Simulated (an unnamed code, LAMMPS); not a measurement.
## Amorphous Si (128 atoms): a reference run and its variants

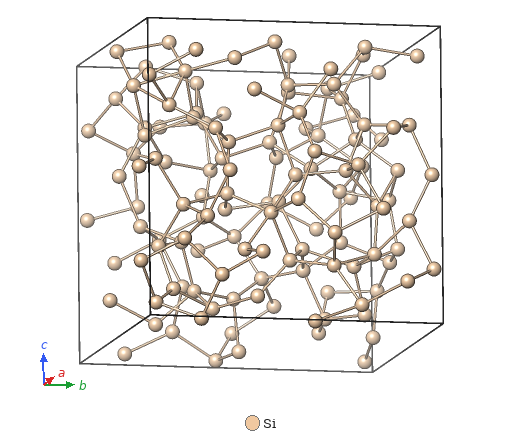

The cell (silicon light orange). Bonds to atoms that aren't drawn are left out. Some periodic images of atoms are drawn too.

Density of this cell: 2.32 g/cm³. The cell holds 128 atoms: 128 Si. Cell: a = 13.705 Å, b = 13.705 Å, c = 13.705 Å, α = 90.0°, β = 90.0°, γ = 90.0°. 128 atoms (128 Si) placed at random at 2.32 g/cm³, melted at 2500 K for 10 ps at fixed volume with the EDIP (Justo, Bazant, Kaxiras, Bulatov and Yip, Phys. Rev. B 58, 2539 (1998)). Quenched from 2500 K to 500 K at 50 K/ps and fixed volume, held 5 ps.

Geometry: as built.

Reference run: Kohn-Sham DFT, PBE, PAW (set soft_2), plane waves (unnamed code), cutoff 420 eV, Γ point, gaussian smearing of 0.025 eV.

- r.m.s. force component: 0.5391 eV/Å
- pressure: -0.3222 GPa
- spacing of highest filled and lowest empty level: 0.0634 eV
- SCF cycles: 9
- time: 48 s on 4 threads of Arm Neoverse V1, shared host

Q: Estimate how much each variant changes the results, and its time and memory.
- support functions medium
- own harder PAW set (460 eV)
- cutoff 500 eV
- cutoff 600 eV
- functional BLYP
- k-mesh 2×2×2
- spin polarised
- scf.occupations.method = "cold" and scf.occupations.width = 0.15

Differences are against the plane-wave reference (Kohn-Sham DFT, PBE, PAW (set soft_2), plane waves), whose r.m.s. force component is 0.539 eV/Å. Energies are set beside the reference only for runs with its functional, potentials and electron count. The program adds a Pulay correction for the finite basis to its stress, so pressure follows the cutoff otherwise than in a code without one. Times are for 4 threads of Arm Neoverse V1, shared host. The reference's time includes grids, which some other runs skip.

| run | Δ force, r.m.s. (meV/Å) | share of r.m.s. force (%) | Δ energy (meV/atom) | Δ pressure (GPa) | cycles | time | host memory (GiB) |
| --- | --- | --- | --- | --- | --- | --- | --- |
| reference | - | - | - | - | 9 | 48 s | 2.8 |
| support functions medium | 0.418 | 0.0776 | -0.344 | 0.0154 | 11 | 91 s | 2.4 |
| own harder PAW set (460 eV) | 1.07 | 0.198 | - | 0.0122 | 18 | 66 s | 3.1 |
| cutoff 500 eV | 0.066 | 0.0122 | -0.153 | -5.0e-4 | 9 | 56 s | 3.4 |
| cutoff 600 eV | 0.067 | 0.0124 | -0.210 | -0.0012 | 9 | 74 s | 4.6 |
| functional BLYP | 93.2 | 17.3 | - | 3.89 | 9 | 44 s | 2.8 |
| k-mesh 2×2×2 | 97.6 | 18.1 | -2.73 | 0.0591 | 10 | 11 min | 7.3 |
| spin polarised § | 0.007 | 0.0012 | 0 | 0 | 21 | 80 s | 4.6 |
| scf.occupations.method = "cold" and scf.occupations.width = 0.15 | 29.1 | 5.40 | 0.0246 | -0.0235 | 10 | 45 s | 2.8 |

§ No starting moments were typed, so this run doesn't test for magnetism.

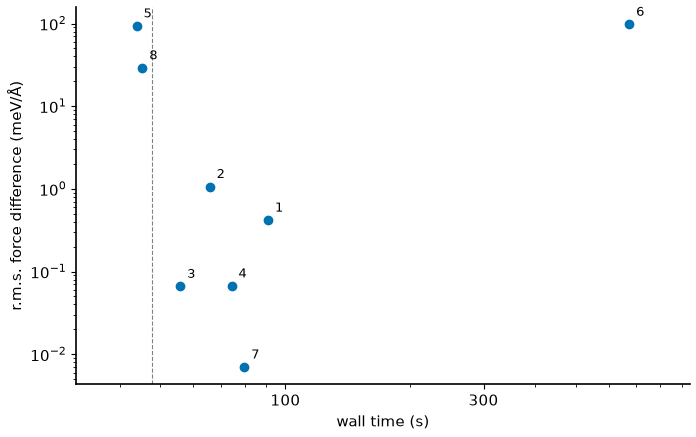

Force difference from the reference against wall time; the dashed line marks the reference's time. Points: 1 support functions medium; 2 own harder PAW set (460 eV); 3 cutoff 500 eV; 4 cutoff 600 eV; 5 functional BLYP; 6 k-mesh 2×2×2; 7 spin polarised; 8 scf.occupations.method = "cold" and scf.occupations.width = 0.15.

Among the changes of functional, dispersion, potentials or spin set against this reference that can be judged, functional BLYP moves the forces most, by 93 meV/Å r.m.s. (17 %). Left aside, for changing more than the model or being in doubt: spin polarised (0.007 meV/Å). Among numerical settings the force difference runs from 0.066 meV/Å (cutoff 500 eV) to 98 meV/Å (k-mesh 2×2×2). The tighter setting k-mesh 2×2×2 moves forces by 18 %, so the reference isn't converged in that respect. At 128 atoms the run with support functions medium takes roughly 1.9 times the time of plane waves (whose run also made extra analyses, so the like-for-like ratio is larger), in 11 SCF cycles against 9. Differences between support functions and plane waves include what basis error the plane-wave run still has. 

[Hosts, paths, dates, database ids (printed as entryN), source tags and the programs' standing remarks are cut or masked in the printed files.]
